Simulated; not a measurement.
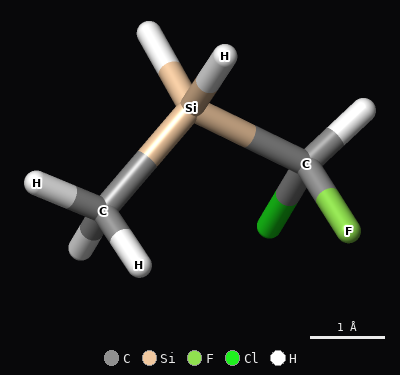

C₂H₆ClFSi, before the relaxation. Style: stick. Shown at a tilt.

The start comes from PBE-D4/def2-SVP.

Computed with RKS PBE0-D4/def2-TZVP.

Input file:
```yaml
crystal:
  periodic: [false, false, false]
  atoms:
    - {symbol: C, position_ang: [-1.049971, 0.543842, 1.030716]}
    - {symbol: Si, position_ang: [0.697291, 0.180087, 0.439407]}
    - {symbol: C, position_ang: [0.577661, -0.742066, -1.250036]}
    - {symbol: F, position_ang: [-0.135253, -1.910575, -1.084360]}
    - {symbol: Cl, position_ang: [-0.280407, 0.333466, -2.438589]}
    - {symbol: H, position_ang: [-1.567500, 1.200204, 0.303426]}
    - {symbol: H, position_ang: [-1.044657, 1.041259, 2.020837]}
    - {symbol: H, position_ang: [-1.622590, -0.401799, 1.114316]}
    - {symbol: H, position_ang: [1.424968, -0.735648, 1.387740]}
    - {symbol: H, position_ang: [1.515989, 1.422603, 0.225639]}
    - {symbol: H, position_ang: [1.549869, -0.988474, -1.728495]}
basis:
  gaussian: {orbitals: def2-TZVP}
hamiltonian: {xc: pbe0, dispersion: d4}
relax: {f_tol: 0.005, max_steps: 150}
```

Launched with:
```bash
dft run in.yaml --threads 4 --pin off --events-out ev --progress --plain --max-ram 10444MiB
```

> Where does the relaxation end?

The largest moves after the best rigid fit, 0.046 Å, are those of H10 and H11. By element the largest moves are H 0.046 Å, F 0.043 Å, Cl 0.040 Å, Si 0.027 Å, C 0.010 Å. Among the contacts that change: C3–Cl5 1.818 → 1.785 Å, C1–Si2 1.880 → 1.860 Å, Si2–H9 1.506 → 1.488 Å, Si2–H10 1.503 → 1.485 Å. After 6 geometry steps the energy has fallen by 4.68 kJ/mol. Largest force component: 0.6 eV/Å at the start, 0.0024 eV/Å at the end. The run took 21 s on 4 threads of Arm Neoverse V2, on a shared host.

Step by step:

```tsv
step	E − E(0), kJ/mol	largest force component, eV/Å
0	0.00	0.5964
1	-4.02	0.2132
2	-4.63	0.0827
3	-4.67	0.0394
4	-4.67	0.0187
5	-4.68	0.0078
6	-4.68	0.0024
```

The structure at the end:

```xyz
11

C    -1.0474    0.5461    1.0353
Si    0.6719    0.1732    0.4321
C     0.5795   -0.7329   -1.2477
F    -0.1152   -1.9095   -1.1222
Cl   -0.2526    0.3046   -2.4376
H    -1.5679    1.2007    0.3341
H    -1.0141    1.0386    2.0095
H    -1.6222   -0.3768    1.1376
H     1.3997   -0.7319    1.3621
H     1.4830    1.3969    0.2065
H     1.5507   -0.9661   -1.6891
```
